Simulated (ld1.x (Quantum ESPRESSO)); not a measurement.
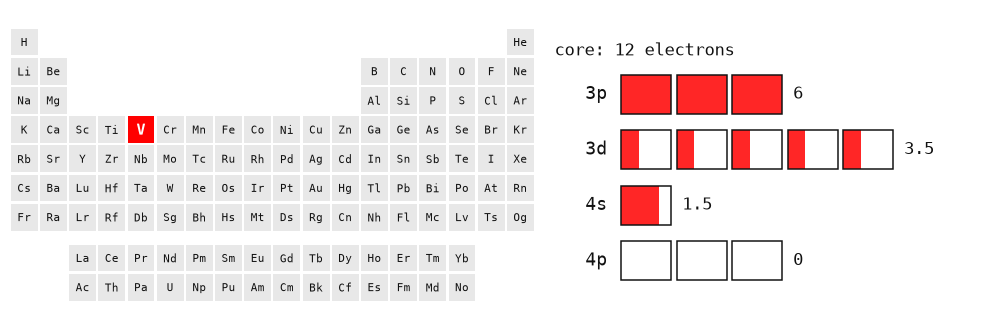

Left, the place of vanadium in the periodic table; right, the valence shells of the reference configuration: a box for each of the 2l + 1 orbitals, shaded by the share of the shell that is filled, with the electron count at the right.

# V: pseudopotential generation (part 1 of 2)

Vanadium (V, Z = 23), core [Ne] 3s2, reference valence 3p6 3d3.5 4s1.5 4p0, valence charge 11. Computed at this level: PAW potential, Wu–Cohen, scalar-relativistic, made with ld1.x (Quantum ESPRESSO) 7.5.

**The input**
```
 &input
   title='V', zed=23., rel=1, dft='WC', iswitch=3,
   config='[Ar] 3d3.5 4s1.5 4p0',
   nld=3, rlderiv=3.35, eminld=-5.0, emaxld=5.0, deld=0.02
 /
 &inputp
   pseudotype=3, lpaw=.true., tm=.true., lloc=-2, rcloc=1.35,
   nlcc=.true., new_core_ps=.true.,
   which_augfun='PSQ', rmatch_augfun_nc=.true.,
   file_pseudopw='V.UPF', file_wfcaegen='ae.wfc', file_wfcncgen='nc.wfc', file_beta='beta', file_chi='chi', file_wfcusgen='us.wfc'
 /
6
4S  1  0   1.50   0.00  2.75  3.10  0.0
4S  1  0   0.00   1.50  2.75  3.10  0.0
3P  2  1   6.00   0.00  1.75  1.85  0.0
4P  3  1   0.00   0.00  1.75  1.85  0.0
3D  3  2   3.50   0.00  1.70  1.80  0.0
3D  3  2   0.00   0.10  1.70  1.80  0.0
 &test
   configts(1)='3p6 3d3.5 4s1.5 4p0'
 /
```

**Input of the test run**
```
 &input
   title='V', zed=23., rel=1, dft='WC', iswitch=2,
   config='[Ar] 3d3.5 4s1.5 4p0'
 /
 &test
   file_pseudo='V.UPF', nconf=8,
   configts(1)='3p6 3d3.5 4s1.5 4p0',
   configts(2)='3p6 3d3 4s2 4p0',
   configts(3)='3p6 3d3 4s1 4p0',
   configts(4)='3p6 3d3 4s0 4p0',
   configts(5)='3p6 3d3 4s0 4p2',
   configts(6)='3p5 3d3 4s2 4p0',
   configts(7)='3p6 3d3 4s1 4p1',
   configts(8)='3p6 3d2 4s2 4p1'
 /
```

Hardware: 1 CPU thread, shared host.

Run as:
```bash
ld1.x < V.in > V.out
```

**Log**
```
     Program LD1 v.7.5
     --------------------------- All-electron run ----------------------------

     V
     scalar relativistic calculation

     atomic number is 23.00
     dft =WC   lsd =0 sic =0 latt =0  beta=0.20 tr2=1.0E-14
     Exchange-correlation= WC
                           (   1   4  11   4   0   0   0)
     mesh =1181 r(mesh) = 100.93793 a.u. xmin = -7.00 dx = 0.01250
     1 Ry =  13.60569312 eV, c = 137.03599908

     n l     nl                  e(Ry)          e(Ha)          e(eV)
     1 0     1S 1( 2.00)      -394.0055      -197.0027     -5360.7179
     2 0     2S 1( 2.00)       -44.0913       -22.0457      -599.8930
     2 1     2P 1( 6.00)       -36.8115       -18.4057      -500.8455
     3 0     3S 1( 2.00)        -4.9982        -2.4991       -68.0037
     3 1     3P 1( 6.00)        -3.0871        -1.5436       -42.0026
     3 2     3D 1( 3.50)        -0.2667        -0.1333        -3.6285
     4 0     4S 1( 1.50)        -0.3131        -0.1565        -4.2594
     4 1     4P 1( 0.00)        -0.0867        -0.0434        -1.1800

     final scf error:  3.4E-15 reached in  32 iterations

     Etot =   -1897.262523 Ry,    -948.631261 Ha,  -25813.571657 eV

     Ekin =    1914.806568 Ry,     957.403284 Ha,   26052.270557 eV
     Encl =   -4519.929024 Ry,   -2259.964512 Ha,  -61496.767239 eV
     Eh   =     797.493601 Ry,     398.746800 Ha,   10850.453198 eV
     Exc  =     -89.633667 Ry,     -44.816834 Ha,   -1219.528173 eV

     normalization and overlap integrals

     s(1S/1S) =  1.000000  <r> =   0.0665  <r2> =    0.0059  r(max) =   0.0435
     s(2S/2S) =  1.000000  <r> =   0.3085  <r2> =    0.1125  r(max) =   0.2565
     s(2P/2P) =  1.000000  <r> =   0.2741  <r2> =    0.0926  r(max) =   0.2074
     s(3S/3S) =  1.000000  <r> =   0.9520  <r2> =    1.0471  r(max) =   0.8204
     s(3P/3P) =  1.000000  <r> =   1.0229  <r2> =    1.2363  r(max) =   0.8411
     s(3D/3D) =  1.000000  <r> =   1.5580  <r2> =    3.3967  r(max) =   0.9067
     s(4S/4S) =  1.000000  <r> =   3.4386  <r2> =   13.7069  r(max) =   2.8278
     s(4P/4P) =  1.000000  <r> =   4.9726  <r2> =   29.5974  r(max) =   3.7697

     ------------------------ End of All-electron run ------------------------

     --------------------- Generating PAW atomic setup --------------------

      Generating local potential from pseudized AE potential:
      Matching radius rcloc =   1.3500
      Enforcing V''(0)=0 (lloc=-2)

      Local pseudo, rcloc= 1.336 Estimated cut-off energy=    17.66 Ry

      Computing core charge for nlcc:

       r > 0.50 : true rho core
      Core charge pseudized with two Bessel functions
      Integrated core pseudo-charge :   7.78
      Wfc-us  4S rcutus= 3.125  Estimated cut-off energy=     4.68 Ry
      Wfc-us  4S rcutus= 3.125  Estimated cut-off energy=     9.72 Ry
      Wfc-us  3P rcutus= 1.849  Estimated cut-off energy=    24.98 Ry
      Wfc-us  4P rcutus= 1.849  Estimated cut-off energy=    47.29 Ry
      Wfc-us  3D rcutus= 1.803  Estimated cut-off energy=    35.35 Ry
      Wfc-us  3D rcutus= 1.803  Estimated cut-off energy=    38.06 Ry

     Required augmentation: PSQ   radius:    3.100000

     Q pseudized with Bessel functions
     Expected ecutrho=     147.1792 due to l1=  2   l2=  2

     Estimated PAW energy = -169.379119 Ryd

     The PAW screened D coefficients
     0.90930     0.96709     0.00000     0.00000     0.00000     0.00000
     0.96709     1.12884     0.00000     0.00000     0.00000     0.00000
     0.00000     0.00000    -2.20698    -0.05894     0.00000     0.00000
     0.00000     0.00000    -0.05894    -0.29646     0.00000     0.00000
     0.00000     0.00000     0.00000     0.00000    -0.84370    -0.49701
     0.00000     0.00000     0.00000     0.00000    -0.49701    -0.28867

     The PAW descreened D coefficients (US)
     0.22984    -0.02896     0.00000     0.00000     0.00000     0.00000
    -0.02896    -0.00736     0.00000     0.00000     0.00000     0.00000
     0.00000     0.00000     1.59649    -0.57463     0.00000     0.00000
     0.00000     0.00000    -0.57463    -1.08460     0.00000     0.00000
     0.00000     0.00000     0.00000     0.00000     1.98531     1.32178
     0.00000     0.00000     0.00000     0.00000     1.32178     0.88261

     ------------------- End of pseudopotential generation -------------------

     --------------------------- All-electron run ----------------------------

     V
     scalar relativistic calculation

     atomic number is 23.00
     dft = SLA  PW   WCX  PBC   lsd =0 sic =0 latt =0  beta=0.20 tr2=1.0E-14
     Exchange-correlation=  SLA  PW   WCX  PBC
                           (   1   4  11   4   0   0   0)
     mesh =1181 r(mesh) = 100.93793 a.u. xmin = -7.00 dx = 0.01250
     1 Ry =  13.60569312 eV, c = 137.03599908

     n l     nl                  e(Ry)          e(Ha)          e(eV)
     1 0     1S 1( 2.00)      -394.0055      -197.0027     -5360.7179
     2 0     2S 1( 2.00)       -44.0913       -22.0457      -599.8930
     2 1     2P 1( 6.00)       -36.8115       -18.4057      -500.8455
     3 0     3S 1( 2.00)        -4.9982        -2.4991       -68.0037
     3 1     3P 1( 6.00)        -3.0871        -1.5436       -42.0026
     3 2     3D 1( 3.50)        -0.2667        -0.1333        -3.6285
     4 0     4S 1( 1.50)        -0.3131        -0.1565        -4.2594
     4 1     4P 1( 0.00)        -0.0867        -0.0434        -1.1800

     final scf error:  3.4E-15 reached in  32 iterations

     Etot =   -1897.262523 Ry,    -948.631261 Ha,  -25813.571657 eV

     Ekin =    1914.806568 Ry,     957.403284 Ha,   26052.270557 eV
     Encl =   -4519.929024 Ry,   -2259.964512 Ha,  -61496.767239 eV
     Eh   =     797.493601 Ry,     398.746800 Ha,   10850.453198 eV
     Exc  =     -89.633667 Ry,     -44.816834 Ha,   -1219.528173 eV

     normalization and overlap integrals

     s(1S/1S) =  1.000000  <r> =   0.0665  <r2> =    0.0059  r(max) =   0.0435
     s(2S/2S) =  1.000000  <r> =   0.3085  <r2> =    0.1125  r(max) =   0.2565
     s(2P/2P) =  1.000000  <r> =   0.2741  <r2> =    0.0926  r(max) =   0.2074
     s(3S/3S) =  1.000000  <r> =   0.9520  <r2> =    1.0471  r(max) =   0.8204
     s(3P/3P) =  1.000000  <r> =   1.0229  <r2> =    1.2363  r(max) =   0.8411
     s(3D/3D) =  1.000000  <r> =   1.5580  <r2> =    3.3967  r(max) =   0.9067
     s(4S/4S) =  1.000000  <r> =   3.4386  <r2> =   13.7069  r(max) =   2.8278
     s(4P/4P) =  1.000000  <r> =   4.9726  <r2> =   29.5974  r(max) =   3.7697

     ------------------------ End of All-electron run ------------------------

     Computing logarithmic derivative in   3.34771
     Computing logarithmic derivative in   3.34771
     Computing the partial wave expansion
     R is outside the sphere for l=    0 j= 0.00
     R is outside the sphere for l=    0 j= 0.00
     R is outside the sphere for l=    1 j= 0.00
     R is outside the sphere for l=    1 j= 0.00
     R is outside the sphere for l=    2 j= 0.00
     R is outside the sphere for l=    2 j= 0.00

     ---------------------- Testing the pseudopotential ----------------------

     V
     scalar relativistic calculation

     atomic number is 23.00   valence charge is 11.00
     dft = SLA  PW   WCX  PBC   lsd =0 sic =0 latt =0  beta=0.20 tr2=1.0E-14
     mesh =1181 r(mesh) = 100.93793 xmin = -7.00 dx = 0.01250

     n l     nl             e AE (Ry)        e PS (Ry)    De AE-PS (Ry)
     2 1     3P   1( 6.00)       -3.08713       -3.08713        0.00000
     3 2     3D   1( 3.50)       -0.26669       -0.26669        0.00000
     1 0     4S   1( 1.50)       -0.31306       -0.31306        0.00000
     3 1     4P   1( 0.00)       -0.08673       -0.08673       -0.00000

     eps = 6.8E-15  iter =  4

     Etot =   -1897.262523 Ry,    -948.631261 Ha,  -25813.571657 eV
     Etotps =  -169.379120 Ry,     -84.689560 Ha,   -2304.520325 eV

     Ekin =     128.751436 Ry,      64.375718 Ha,    1751.752532 eV
     Encl =    -288.476693 Ry,    -144.238347 Ha,   -3924.925363 eV
     Ehrt =      79.979804 Ry,      39.989902 Ha,    1088.180672 eV
     Ecxc =     -89.633667 Ry,     -44.816833 Ha,   -1219.528166 eV
     (Ecc =     -24.903572 Ry,     -12.451786 Ha,    -338.830363 eV)

     ---------------------- End of pseudopotential test ----------------------
```

**Output of the test run (extracts)**
```
     ---------------------- Testing the pseudopotential ----------------------

     V
     scalar relativistic calculation

     atomic number is 23.00   valence charge is 11.00
     dft =SLA  PW   WCX  PBC   lsd =0 sic =0 latt =0  beta=0.20 tr2=1.0E-14
     mesh =1181 r(mesh) = 100.93793 xmin = -7.00 dx = 0.01250

     n l     nl             e AE (Ry)        e PS (Ry)    De AE-PS (Ry)
     2 1     3P   1( 6.00)       -3.08713       -3.08713        0.00000
     3 2     3D   1( 3.50)       -0.26669       -0.26669        0.00000
     1 0     4S   1( 1.50)       -0.31306       -0.31306        0.00000
     3 1     4P   1( 0.00)       -0.08673       -0.08673       -0.00000

     eps = 6.8E-15  iter =  4

     Etot =   -1897.262523 Ry,    -948.631261 Ha,  -25813.571657 eV
     Etotps =  -169.379120 Ry,     -84.689560 Ha,   -2304.520325 eV

     Ekin =     128.751436 Ry,      64.375718 Ha,    1751.752532 eV
     Encl =    -288.476693 Ry,    -144.238347 Ha,   -3924.925363 eV
     Ehrt =      79.979804 Ry,      39.989902 Ha,    1088.180672 eV
     Ecxc =     -89.633667 Ry,     -44.816833 Ha,   -1219.528166 eV
     (Ecc =     -24.903572 Ry,     -12.451786 Ha,    -338.830363 eV)

     ---------------------- End of pseudopotential test ----------------------

     ---------------------- Testing the pseudopotential ----------------------

     V
     scalar relativistic calculation

     atomic number is 23.00   valence charge is 11.00
     dft =SLA  PW   WCX  PBC   lsd =0 sic =0 latt =0  beta=0.20 tr2=1.0E-14
     mesh =1181 r(mesh) = 100.93793 xmin = -7.00 dx = 0.01250

     n l     nl             e AE (Ry)        e PS (Ry)    De AE-PS (Ry)
     2 1     3P   1( 6.00)       -3.23184       -3.14392       -0.08792  !
     3 2     3D   1( 3.00)       -0.38157       -0.32377       -0.05780  !
     1 0     4S   1( 2.00)       -0.34739       -0.35589        0.00850  !
     3 1     4P   1( 0.00)       -0.10390       -0.11005        0.00614  !

     eps = 3.2E-15  iter = 41

     Etot =   -1897.266422 Ry,    -948.633211 Ha,  -25813.624713 eV
     Etotps =  -169.391137 Ry,     -84.695568 Ha,   -2304.683825 eV
     dEtot_ae =      -0.003900 Ry
     dEtot_ps =      -0.012017 Ry,   Delta E=       0.008117 Ry

     Ekin =     130.637072 Ry,      65.318536 Ha,    1777.407906 eV
     Encl =    -289.610935 Ry,    -144.805468 Ha,   -3940.357510 eV
     Ehrt =      79.332369 Ry,      39.666185 Ha,    1079.371873 eV
     Ecxc =     -89.749642 Ry,     -44.874821 Ha,   -1221.106093 eV
     (Ecc =     -24.903572 Ry,     -12.451786 Ha,    -338.830363 eV)

     ---------------------- End of pseudopotential test ----------------------

     ---------------------- Testing the pseudopotential ----------------------

     V
     scalar relativistic calculation

     atomic number is 23.00   valence charge is 11.00
     dft =SLA  PW   WCX  PBC   lsd =0 sic =0 latt =0  beta=0.20 tr2=1.0E-14
     mesh =1181 r(mesh) = 100.93793 xmin = -7.00 dx = 0.01250

     n l     nl             e AE (Ry)        e PS (Ry)    De AE-PS (Ry)
     2 1     3P   1( 6.00)       -3.79269       -3.74827       -0.04442  !
     3 2     3D   1( 3.00)       -0.93149       -0.90056       -0.03093  !
     1 0     4S   1( 1.00)       -0.80070       -0.80544        0.00474
     3 1     4P   1( 0.00)       -0.49835       -0.50457        0.00622  !

     eps = 7.0E-15  iter = 54

     Etot =   -1896.696142 Ry,    -948.348071 Ha,  -25805.865652 eV
     Etotps =  -168.813968 Ry,     -84.406984 Ha,   -2296.831045 eV
     dEtot_ae =       0.566381 Ry
     dEtot_ps =       0.565152 Ry,   Delta E=       0.001229 Ry

     Ekin =     129.147258 Ry,      64.573629 Ha,    1757.137958 eV
     Encl =    -281.883150 Ry,    -140.941575 Ha,   -3835.215641 eV
     Ehrt =      73.191744 Ry,      36.595872 Ha,     995.824415 eV
     Ecxc =     -89.269820 Ry,     -44.634910 Ha,   -1214.577776 eV
     (Ecc =     -24.903572 Ry,     -12.451786 Ha,    -338.830363 eV)

     ---------------------- End of pseudopotential test ----------------------

     ---------------------- Testing the pseudopotential ----------------------

     V
     scalar relativistic calculation

     atomic number is 23.00   valence charge is 11.00
     dft =SLA  PW   WCX  PBC   lsd =0 sic =0 latt =0  beta=0.20 tr2=1.0E-14
     mesh =1181 r(mesh) = 100.93793 xmin = -7.00 dx = 0.01250

     n l     nl             e AE (Ry)        e PS (Ry)    De AE-PS (Ry)
     2 1     3P   1( 6.00)       -4.44604       -4.44777        0.00173
     3 2     3D   1( 3.00)       -1.56428       -1.56562        0.00134
     1 0     4S   1( 0.00)       -1.29042       -1.28897       -0.00145
     3 1     4P   1( 0.00)       -0.93735       -0.93763        0.00028

     eps = 1.3E-15  iter = 10

     Etot =   -1895.655955 Ry,    -947.827978 Ha,  -25791.713195 eV
     Etotps =  -167.772215 Ry,     -83.886107 Ha,   -2282.657270 eV
     dEtot_ae =       1.606567 Ry
     dEtot_ps =       1.606905 Ry,   Delta E=      -0.000338 Ry

     Ekin =     127.073956 Ry,      63.536978 Ha,    1728.929244 eV
     Encl =    -272.700153 Ry,    -136.350076 Ha,   -3710.274592 eV
     Ehrt =      66.648797 Ry,      33.324398 Ha,     906.803076 eV
     Ecxc =     -88.794815 Ry,     -44.397407 Ha,   -1208.114998 eV
     (Ecc =     -24.903572 Ry,     -12.451786 Ha,    -338.830363 eV)

     ---------------------- End of pseudopotential test ----------------------
```

(Continued in part 2.) Outcome of the run: generated.

Run time: the calculation behind this took 2.8 s (wall time) on one thread (processor not recorded).
